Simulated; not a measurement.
# AlNH5: molecular dynamics (part 1 of 3)

The run: molecular dynamics of AlNH5, multiplicity 2. Method and program: UKS BHLYP-D4/def2-SVP.

It belongs to a series of runs on one base structure; here: dynamics from the highest image of the converged band.

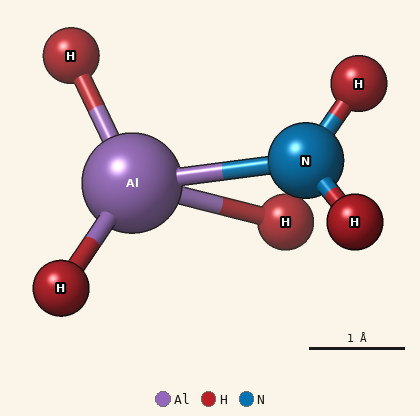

The starting structure (ball-and-stick view, seen at a tilt). Sticks mark near contacts.

The input
```yaml
crystal:
  periodic: [false, false, false]
  atoms:
    - { symbol: Al, position_ang: [-0.012056, -0.003248, 0.54047] }
    - { symbol: H, position_ang: [0.386338, -1.079033, 1.903583] }
    - { symbol: H, position_ang: [1.177113, 0.814065, -0.088224] }
    - { symbol: H, position_ang: [-1.458402, -0.124582, -0.069732] }
    - { symbol: "N", position_ang: [-0.028918, 0.101246, 2.46532] }
    - { symbol: H, position_ang: [-0.819249, -0.132941, 3.05164] }
    - { symbol: H, position_ang: [0.755175, 0.424494, 3.016944] }
magnetization:
  spin_polarized: true
  initial_magnetization: 1
basis:
  gaussian: { orbitals: def2-SVP }
hamiltonian:
  xc: { name: BHLYP }
  dispersion: d4
md:
  timestep: 0.5
  n_steps: 200
  ensemble: nve
  temperature: 100.0
  initial_velocities: maxwell_boltzmann
  seed: 10992
```

Run on 1 thread of Arm Neoverse V2, 24 GiB of memory available, shared host.

Command:
```bash
dft run input.yaml --threads 1 --pin off --max-ram 2048MiB --backend cpu --events-out ev --progress --plain --runs-dir out
```

Output
```
Engine: dft, aarch64-unknown-linux-gnu
Functional definition: BHLYP
  parameter a = 0.5
  exchange = (1 - a)*b88_x + a*exact_x
  correlation = lyp_c
604 factors; integrals over basis functions are off by at most 2.9e-4 eV
mean field evaluation 1: about -8158.9425 eV, gradient 2.7e1 eV
mean field evaluation 2: about -8158.0557 eV, gradient 3.0e1 eV
mean field evaluation 4: about -8161.9925 eV, gradient 4.1e-1 eV
mean field evaluation 8: about -8162.0170 eV, gradient 6.5e-2 eV
mean field evaluation 16: about -8162.0171 eV, gradient 7.9e-5 eV
mean field -8162.01711057 eV, -299.9485963997 hartree, gradient 7.9e-5 eV, S^2 0.754453; 0 other end points of the search recorded, 0 dependent functions left out
the calculation of the forces begins
reference -8162.01726742 eV, -299.9486021637 hartree; 13, 12 occupied and 44, 45 virtual orbitals, 604 factors
md step     0: t =     0.00 fs  T =   100.0 K  F+E_penalty+E_count = -8162.10993710 eV  E_kin = 0.064630 eV  conserved = -8162.04530710 eV  (27 SCF iters)
these checks for a lower state are left out or cut short: starts, cluster_reference, orbital_swaps, neighbouring_geometries, increment
604 factors; integrals over basis functions are off by at most 2.9e-4 eV
mean field -8162.01584196 eV, -299.9485497790 hartree, gradient 1.1e-5 eV, S^2 0.754481; 0 other end points of the search recorded, 0 dependent functions left out
the calculation of the forces begins
reference -8162.01599911 eV, -299.9485555543 hartree; 13, 12 occupied and 44, 45 virtual orbitals, 604 factors
md step     1: t =     0.50 fs  T =    98.1 K  F+E_penalty+E_count = -8162.10866677 eV  E_kin = 0.063395 eV  conserved = -8162.04527166 eV  (27 SCF iters)
[... from here on the SCF iterations and repeated set-up lines of each step are left out, up to the last step ...]
md step     2: t =     1.00 fs  T =    93.4 K  F+E_penalty+E_count = -8162.10556306 eV  E_kin = 0.060368 eV  conserved = -8162.04519501 eV  (27 SCF iters)
md step     3: t =     1.50 fs  T =    87.7 K  F+E_penalty+E_count = -8162.10180519 eV  E_kin = 0.056696 eV  conserved = -8162.04510922 eV  (27 SCF iters)
md step     4: t =     2.00 fs  T =    83.1 K  F+E_penalty+E_count = -8162.09873089 eV  E_kin = 0.053686 eV  conserved = -8162.04504476 eV  (26 SCF iters)
md step     5: t =     2.50 fs  T =    81.0 K  F+E_penalty+E_count = -8162.09735602 eV  E_kin = 0.052335 eV  conserved = -8162.04502063 eV  (26 SCF iters)
md step     6: t =     3.00 fs  T =    82.1 K  F+E_penalty+E_count = -8162.09806946 eV  E_kin = 0.053029 eV  conserved = -8162.04504050 eV  (27 SCF iters)
md step     7: t =     3.50 fs  T =    85.9 K  F+E_penalty+E_count = -8162.10057665 eV  E_kin = 0.055485 eV  conserved = -8162.04509142 eV  (27 SCF iters)
md step     8: t =     4.00 fs  T =    91.2 K  F+E_penalty+E_count = -8162.10410366 eV  E_kin = 0.058956 eV  conserved = -8162.04514793 eV  (26 SCF iters)
md step     9: t =     4.50 fs  T =    96.9 K  F+E_penalty+E_count = -8162.10780520 eV  E_kin = 0.062626 eV  conserved = -8162.04517895 eV  (25 SCF iters)
md step    10: t =     5.00 fs  T =   102.3 K  F+E_penalty+E_count = -8162.11125070 eV  E_kin = 0.066090 eV  conserved = -8162.04516072 eV  (26 SCF iters)
md step    11: t =     5.50 fs  T =   107.8 K  F+E_penalty+E_count = -8162.11478469 eV  E_kin = 0.069694 eV  conserved = -8162.04509115 eV  (27 SCF iters)
md step    12: t =     6.00 fs  T =   115.3 K  F+E_penalty+E_count = -8162.11954463 eV  E_kin = 0.074548 eV  conserved = -8162.04499696 eV  (27 SCF iters)
md step    13: t =     6.50 fs  T =   127.1 K  F+E_penalty+E_count = -8162.12704001 eV  E_kin = 0.082116 eV  conserved = -8162.04492421 eV  (27 SCF iters)
md step    14: t =     7.00 fs  T =   144.7 K  F+E_penalty+E_count = -8162.13844843 eV  E_kin = 0.093536 eV  conserved = -8162.04491247 eV  (27 SCF iters)
md step    15: t =     7.50 fs  T =   168.7 K  F+E_penalty+E_count = -8162.15401724 eV  E_kin = 0.109048 eV  conserved = -8162.04496967 eV  (27 SCF iters)
md step    16: t =     8.00 fs  T =   197.9 K  F+E_penalty+E_count = -8162.17294646 eV  E_kin = 0.127880 eV  conserved = -8162.04506677 eV  (27 SCF iters)
md step    17: t =     8.50 fs  T =   230.0 K  F+E_penalty+E_count = -8162.19382810 eV  E_kin = 0.148671 eV  conserved = -8162.04515738 eV  (27 SCF iters)
md step    18: t =     9.00 fs  T =   263.3 K  F+E_penalty+E_count = -8162.21535232 eV  E_kin = 0.170147 eV  conserved = -8162.04520575 eV  (26 SCF iters)
md step    19: t =     9.50 fs  T =   296.5 K  F+E_penalty+E_count = -8162.23686033 eV  E_kin = 0.191657 eV  conserved = -8162.04520327 eV  (26 SCF iters)
md step    20: t =    10.00 fs  T =   330.1 K  F+E_penalty+E_count = -8162.25848743 eV  E_kin = 0.213321 eV  conserved = -8162.04516692 eV  (29 SCF iters)
md step    21: t =    10.50 fs  T =   364.8 K  F+E_penalty+E_count = -8162.28090888 eV  E_kin = 0.235783 eV  conserved = -8162.04512588 eV  (27 SCF iters)
md step    22: t =    11.00 fs  T =   401.9 K  F+E_penalty+E_count = -8162.30488031 eV  E_kin = 0.259772 eV  conserved = -8162.04510803 eV  (27 SCF iters)
md step    23: t =    11.50 fs  T =   442.0 K  F+E_penalty+E_count = -8162.33078879 eV  E_kin = 0.285658 eV  conserved = -8162.04513126 eV  (28 SCF iters, 3 dispersion substeps)
md step    24: t =    12.00 fs  T =   484.6 K  F+E_penalty+E_count = -8162.35836946 eV  E_kin = 0.313172 eV  conserved = -8162.04519752 eV  (28 SCF iters, 3 dispersion substeps)
md step    25: t =    12.50 fs  T =   528.2 K  F+E_penalty+E_count = -8162.38666496 eV  E_kin = 0.341372 eV  conserved = -8162.04529333 eV  (28 SCF iters, 3 dispersion substeps)
md step    26: t =    13.00 fs  T =   570.7 K  F+E_penalty+E_count = -8162.41423833 eV  E_kin = 0.368846 eV  conserved = -8162.04539280 eV  (28 SCF iters, 3 dispersion substeps)
md step    27: t =    13.50 fs  T =   609.8 K  F+E_penalty+E_count = -8162.43958357 eV  E_kin = 0.394118 eV  conserved = -8162.04546515 eV  (28 SCF iters, 3 dispersion substeps)
md step    28: t =    14.00 fs  T =   643.9 K  F+E_penalty+E_count = -8162.46160752 eV  E_kin = 0.416121 eV  conserved = -8162.04548698 eV  (28 SCF iters, 3 dispersion substeps)
md step    29: t =    14.50 fs  T =   672.3 K  F+E_penalty+E_count = -8162.47998836 eV  E_kin = 0.434533 eV  conserved = -8162.04545554 eV  (28 SCF iters, 3 dispersion substeps)
md step    30: t =    15.00 fs  T =   696.0 K  F+E_penalty+E_count = -8162.49520763 eV  E_kin = 0.449812 eV  conserved = -8162.04539534 eV  (29 SCF iters, 3 dispersion substeps)
md step    31: t =    15.50 fs  T =   716.1 K  F+E_penalty+E_count = -8162.50817010 eV  E_kin = 0.462822 eV  conserved = -8162.04534810 eV  (29 SCF iters, 3 dispersion substeps)
md step    32: t =    16.00 fs  T =   733.7 K  F+E_penalty+E_count = -8162.51957138 eV  E_kin = 0.474223 eV  conserved = -8162.04534882 eV  (28 SCF iters, 3 dispersion substeps)
md step    33: t =    16.50 fs  T =   748.8 K  F+E_penalty+E_count = -8162.52937958 eV  E_kin = 0.483978 eV  conserved = -8162.04540180 eV  (29 SCF iters, 3 dispersion substeps)
md step    34: t =    17.00 fs  T =   760.2 K  F+E_penalty+E_count = -8162.53677317 eV  E_kin = 0.491295 eV  conserved = -8162.04547820 eV  (29 SCF iters, 3 dispersion substeps)
md step    35: t =    17.50 fs  T =   766.0 K  F+E_penalty+E_count = -8162.54057523 eV  E_kin = 0.495040 eV  conserved = -8162.04553560 eV  (27 SCF iters, 3 dispersion substeps)
md step    36: t =    18.00 fs  T =   764.9 K  F+E_penalty+E_count = -8162.53989812 eV  E_kin = 0.494355 eV  conserved = -8162.04554354 eV  (27 SCF iters, 3 dispersion substeps)
md step    37: t =    18.50 fs  T =   756.8 K  F+E_penalty+E_count = -8162.53461489 eV  E_kin = 0.489117 eV  conserved = -8162.04549752 eV  (28 SCF iters, 3 dispersion substeps)
md step    38: t =    19.00 fs  T =   742.7 K  F+E_penalty+E_count = -8162.52544003 eV  E_kin = 0.480024 eV  conserved = -8162.04541576 eV  (29 SCF iters, 3 dispersion substeps)
md step    39: t =    19.50 fs  T =   724.6 K  F+E_penalty+E_count = -8162.51365295 eV  E_kin = 0.468326 eV  conserved = -8162.04532711 eV  (29 SCF iters, 3 dispersion substeps)
md step    40: t =    20.00 fs  T =   704.6 K  F+E_penalty+E_count = -8162.50064627 eV  E_kin = 0.455388 eV  conserved = -8162.04525875 eV  (29 SCF iters, 3 dispersion substeps)
md step    41: t =    20.50 fs  T =   684.3 K  F+E_penalty+E_count = -8162.48749351 eV  E_kin = 0.442266 eV  conserved = -8162.04522791 eV  (32 SCF iters, 3 dispersion substeps)
md step    42: t =    21.00 fs  T =   664.4 K  F+E_penalty+E_count = -8162.47466914 eV  E_kin = 0.429431 eV  conserved = -8162.04523858 eV  (30 SCF iters, 3 dispersion substeps)
md step    43: t =    21.50 fs  T =   644.8 K  F+E_penalty+E_count = -8162.46198305 eV  E_kin = 0.416702 eV  conserved = -8162.04528088 eV  (29 SCF iters, 3 dispersion substeps)
md step    44: t =    22.00 fs  T =   624.2 K  F+E_penalty+E_count = -8162.44873973 eV  E_kin = 0.403407 eV  conserved = -8162.04533309 eV  (29 SCF iters, 3 dispersion substeps)
md step    45: t =    22.50 fs  T =   601.4 K  F+E_penalty+E_count = -8162.43408479 eV  E_kin = 0.388717 eV  conserved = -8162.04536772 eV  (29 SCF iters, 3 dispersion substeps)
md step    46: t =    23.00 fs  T =   575.7 K  F+E_penalty+E_count = -8162.41743912 eV  E_kin = 0.372077 eV  conserved = -8162.04536171 eV  (29 SCF iters, 3 dispersion substeps)
md step    47: t =    23.50 fs  T =   547.0 K  F+E_penalty+E_count = -8162.39885495 eV  E_kin = 0.353546 eV  conserved = -8162.04530876 eV  (29 SCF iters, 3 dispersion substeps)
md step    48: t =    24.00 fs  T =   516.6 K  F+E_penalty+E_count = -8162.37910475 eV  E_kin = 0.333878 eV  conserved = -8162.04522694 eV  (29 SCF iters, 3 dispersion substeps)
md step    49: t =    24.50 fs  T =   486.2 K  F+E_penalty+E_count = -8162.35939851 eV  E_kin = 0.314246 eV  conserved = -8162.04515260 eV  (30 SCF iters, 3 dispersion substeps)
md step    50: t =    25.00 fs  T =   457.5 K  F+E_penalty+E_count = -8162.34082819 eV  E_kin = 0.295708 eV  conserved = -8162.04512055 eV  (30 SCF iters, 3 dispersion substeps)
md step    51: t =    25.50 fs  T =   431.2 K  F+E_penalty+E_count = -8162.32384175 eV  E_kin = 0.278700 eV  conserved = -8162.04514196 eV  (30 SCF iters, 3 dispersion substeps)
md step    52: t =    26.00 fs  T =   406.7 K  F+E_penalty+E_count = -8162.30807456 eV  E_kin = 0.262877 eV  conserved = -8162.04519715 eV  (31 SCF iters, 3 dispersion substeps)
md step    53: t =    26.50 fs  T =   382.8 K  F+E_penalty+E_count = -8162.29264447 eV  E_kin = 0.247395 eV  conserved = -8162.04524924 eV  (30 SCF iters, 3 dispersion substeps)
md step    54: t =    27.00 fs  T =   358.1 K  F+E_penalty+E_count = -8162.27671161 eV  E_kin = 0.231445 eV  conserved = -8162.04526687 eV  (31 SCF iters, 3 dispersion substeps)
md step    55: t =    27.50 fs  T =   332.2 K  F+E_penalty+E_count = -8162.25996216 eV  E_kin = 0.214722 eV  conserved = -8162.04523990 eV  (31 SCF iters, 3 dispersion substeps)
md step    56: t =    28.00 fs  T =   305.7 K  F+E_penalty+E_count = -8162.24277745 eV  E_kin = 0.197598 eV  conserved = -8162.04517981 eV  (31 SCF iters, 3 dispersion substeps)
md step    57: t =    28.50 fs  T =   280.0 K  F+E_penalty+E_count = -8162.22606704 eV  E_kin = 0.180957 eV  conserved = -8162.04510997 eV  (31 SCF iters, 3 dispersion substeps)
md step    58: t =    29.00 fs  T =   256.6 K  F+E_penalty+E_count = -8162.21090468 eV  E_kin = 0.165850 eV  conserved = -8162.04505505 eV  (32 SCF iters, 3 dispersion substeps)
md step    59: t =    29.50 fs  T =   236.9 K  F+E_penalty+E_count = -8162.19813951 eV  E_kin = 0.153107 eV  conserved = -8162.04503259 eV  (31 SCF iters, 3 dispersion substeps)
md step    60: t =    30.00 fs  T =   221.4 K  F+E_penalty+E_count = -8162.18811620 eV  E_kin = 0.143068 eV  conserved = -8162.04504859 eV  (32 SCF iters, 3 dispersion substeps)
md step    61: t =    30.50 fs  T =   209.6 K  F+E_penalty+E_count = -8162.18057740 eV  E_kin = 0.135481 eV  conserved = -8162.04509625 eV  (32 SCF iters, 3 dispersion substeps)
md step    62: t =    31.00 fs  T =   200.6 K  F+E_penalty+E_count = -8162.17477310 eV  E_kin = 0.129616 eV  conserved = -8162.04515692 eV  (31 SCF iters, 3 dispersion substeps)
md step    63: t =    31.50 fs  T =   192.7 K  F+E_penalty+E_count = -8162.16975647 eV  E_kin = 0.124551 eV  conserved = -8162.04520497 eV  (51 SCF iters, 3 dispersion substeps)
md step    64: t =    32.00 fs  T =   185.0 K  F+E_penalty+E_count = -8162.16478530 eV  E_kin = 0.119568 eV  conserved = -8162.04521699 eV  (32 SCF iters, 3 dispersion substeps)
md step    65: t =    32.50 fs  T =   177.2 K  F+E_penalty+E_count = -8162.15967954 eV  E_kin = 0.114496 eV  conserved = -8162.04518382 eV  (31 SCF iters, 3 dispersion substeps)
md step    66: t =    33.00 fs  T =   169.9 K  F+E_penalty+E_count = -8162.15495061 eV  E_kin = 0.109831 eV  conserved = -8162.04511930 eV  (33 SCF iters, 3 dispersion substeps)
md step    67: t =    33.50 fs  T =   164.8 K  F+E_penalty+E_count = -8162.15158167 eV  E_kin = 0.106525 eV  conserved = -8162.04505652 eV  (33 SCF iters, 3 dispersion substeps)
md step    68: t =    34.00 fs  T =   163.2 K  F+E_penalty+E_count = -8162.15052346 eV  E_kin = 0.105493 eV  conserved = -8162.04503012 eV  (30 SCF iters, 3 dispersion substeps)
md step    69: t =    34.50 fs  T =   165.7 K  F+E_penalty+E_count = -8162.15217554 eV  E_kin = 0.107121 eV  conserved = -8162.04505449 eV  (31 SCF iters, 3 dispersion substeps)
md step    70: t =    35.00 fs  T =   171.8 K  F+E_penalty+E_count = -8162.15617485 eV  E_kin = 0.111060 eV  conserved = -8162.04511478 eV  (31 SCF iters, 3 dispersion substeps)
md step    71: t =    35.50 fs  T =   180.2 K  F+E_penalty+E_count = -8162.16162180 eV  E_kin = 0.116444 eV  conserved = -8162.04517818 eV  (32 SCF iters, 3 dispersion substeps)
md step    72: t =    36.00 fs  T =   189.3 K  F+E_penalty+E_count = -8162.16757776 eV  E_kin = 0.122362 eV  conserved = -8162.04521538 eV  (32 SCF iters, 3 dispersion substeps)
md step    73: t =    36.50 fs  T =   198.5 K  F+E_penalty+E_count = -8162.17351440 eV  E_kin = 0.128299 eV  conserved = -8162.04521568 eV  (32 SCF iters, 3 dispersion substeps)
md step    74: t =    37.00 fs  T =   207.8 K  F+E_penalty+E_count = -8162.17948438 eV  E_kin = 0.134297 eV  conserved = -8162.04518772 eV  (32 SCF iters, 3 dispersion substeps)
md step    75: t =    37.50 fs  T =   217.9 K  F+E_penalty+E_count = -8162.18599243 eV  E_kin = 0.140842 eV  conserved = -8162.04515056 eV  (32 SCF iters, 3 dispersion substeps)
md step    76: t =    38.00 fs  T =   229.9 K  F+E_penalty+E_count = -8162.19369543 eV  E_kin = 0.148572 eV  conserved = -8162.04512385 eV  (32 SCF iters, 3 dispersion substeps)
md step    77: t =    38.50 fs  T =   244.4 K  F+E_penalty+E_count = -8162.20308407 eV  E_kin = 0.157962 eV  conserved = -8162.04512166 eV  (34 SCF iters, 3 dispersion substeps)
md step    78: t =    39.00 fs  T =   261.6 K  F+E_penalty+E_count = -8162.21424875 eV  E_kin = 0.169099 eV  conserved = -8162.04514982 eV  (32 SCF iters, 3 dispersion substeps)
md step    79: t =    39.50 fs  T =   280.9 K  F+E_penalty+E_count = -8162.22677874 eV  E_kin = 0.181574 eV  conserved = -8162.04520481 eV  (32 SCF iters, 3 dispersion substeps)
md step    80: t =    40.00 fs  T =   301.0 K  F+E_penalty+E_count = -8162.23981455 eV  E_kin = 0.194541 eV  conserved = -8162.04527390 eV  (31 SCF iters, 3 dispersion substeps)
md step    81: t =    40.50 fs  T =   320.2 K  F+E_penalty+E_count = -8162.25225098 eV  E_kin = 0.206914 eV  conserved = -8162.04533730 eV  (32 SCF iters, 3 dispersion substeps)
md step    82: t =    41.00 fs  T =   336.8 K  F+E_penalty+E_count = -8162.26304988 eV  E_kin = 0.217675 eV  conserved = -8162.04537448 eV  (32 SCF iters, 3 dispersion substeps)
md step    83: t =    41.50 fs  T =   350.0 K  F+E_penalty+E_count = -8162.27156452 eV  E_kin = 0.226191 eV  conserved = -8162.04537306 eV  (33 SCF iters, 3 dispersion substeps)
md step    84: t =    42.00 fs  T =   359.6 K  F+E_penalty+E_count = -8162.27773664 eV  E_kin = 0.232400 eV  conserved = -8162.04533656 eV  (31 SCF iters, 3 dispersion substeps)
md step    85: t =    42.50 fs  T =   366.3 K  F+E_penalty+E_count = -8162.28205337 eV  E_kin = 0.236769 eV  conserved = -8162.04528415 eV  (31 SCF iters, 3 dispersion substeps)
md step    86: t =    43.00 fs  T =   371.4 K  F+E_penalty+E_count = -8162.28526824 eV  E_kin = 0.240028 eV  conserved = -8162.04524044 eV  (31 SCF iters, 3 dispersion substeps)
md step    87: t =    43.50 fs  T =   375.7 K  F+E_penalty+E_count = -8162.28804111 eV  E_kin = 0.242821 eV  conserved = -8162.04522026 eV  (32 SCF iters, 3 dispersion substeps)
md step    88: t =    44.00 fs  T =   379.8 K  F+E_penalty+E_count = -8162.29071714 eV  E_kin = 0.245496 eV  conserved = -8162.04522068 eV  (31 SCF iters, 3 dispersion substeps)
md step    89: t =    44.50 fs  T =   383.9 K  F+E_penalty+E_count = -8162.29336554 eV  E_kin = 0.248140 eV  conserved = -8162.04522541 eV  (31 SCF iters, 3 dispersion substeps)
md step    90: t =    45.00 fs  T =   388.0 K  F+E_penalty+E_count = -8162.29601199 eV  E_kin = 0.250794 eV  conserved = -8162.04521831 eV  (31 SCF iters, 3 dispersion substeps)
md step    91: t =    45.50 fs  T =   392.5 K  F+E_penalty+E_count = -8162.29887459 eV  E_kin = 0.253681 eV  conserved = -8162.04519347 eV  (31 SCF iters, 3 dispersion substeps)
md step    92: t =    46.00 fs  T =   398.1 K  F+E_penalty+E_count = -8162.30244904 eV  E_kin = 0.257292 eV  conserved = -8162.04515715 eV  (31 SCF iters, 3 dispersion substeps)
md step    93: t =    46.50 fs  T =   405.8 K  F+E_penalty+E_count = -8162.30741077 eV  E_kin = 0.262288 eV  conserved = -8162.04512278 eV  (31 SCF iters, 3 dispersion substeps)
md step    94: t =    47.00 fs  T =   416.7 K  F+E_penalty+E_count = -8162.31440302 eV  E_kin = 0.269299 eV  conserved = -8162.04510447 eV  (31 SCF iters, 3 dispersion substeps)
md step    95: t =    47.50 fs  T =   431.2 K  F+E_penalty+E_count = -8162.32380602 eV  E_kin = 0.278693 eV  conserved = -8162.04511316 eV  (32 SCF iters, 3 dispersion substeps)
md step    96: t =    48.00 fs  T =   449.3 K  F+E_penalty+E_count = -8162.33555843 eV  E_kin = 0.290404 eV  conserved = -8162.04515410 eV  (31 SCF iters, 3 dispersion substeps)
md step    97: t =    48.50 fs  T =   470.1 K  F+E_penalty+E_count = -8162.34907631 eV  E_kin = 0.303852 eV  conserved = -8162.04522405 eV  (32 SCF iters, 3 dispersion substeps)
md step    98: t =    49.00 fs  T =   492.0 K  F+E_penalty+E_count = -8162.36330309 eV  E_kin = 0.317992 eV  conserved = -8162.04531134 eV  (31 SCF iters, 3 dispersion substeps)
md step    99: t =    49.50 fs  T =   512.9 K  F+E_penalty+E_count = -8162.37689741 eV  E_kin = 0.331501 eV  conserved = -8162.04539684 eV  (30 SCF iters, 3 dispersion substeps)
md step   100: t =    50.00 fs  T =   530.8 K  F+E_penalty+E_count = -8162.38853173 eV  E_kin = 0.343072 eV  conserved = -8162.04546018 eV  (32 SCF iters, 3 dispersion substeps)
md step   101: t =    50.50 fs  T =   544.2 K  F+E_penalty+E_count = -8162.39721218 eV  E_kin = 0.351725 eV  conserved = -8162.04548736 eV  (31 SCF iters, 3 dispersion substeps)
md step   102: t =    51.00 fs  T =   552.4 K  F+E_penalty+E_count = -8162.40249345 eV  E_kin = 0.357015 eV  conserved = -8162.04547857 eV  (30 SCF iters, 3 dispersion substeps)
md step   103: t =    51.50 fs  T =   555.5 K  F+E_penalty+E_count = -8162.40447610 eV  E_kin = 0.359027 eV  conserved = -8162.04544911 eV  (30 SCF iters, 3 dispersion substeps)
md step   104: t =    52.00 fs  T =   554.2 K  F+E_penalty+E_count = -8162.40357776 eV  E_kin = 0.358157 eV  conserved = -8162.04542058 eV  (31 SCF iters, 3 dispersion substeps)
```

The BHLYP-D4/def2-SVP dynamics run behind this (7 atoms in its input) took 6 min of wall time on one thread of Arm Neoverse V2. The machine was shared, and the program was a development build.
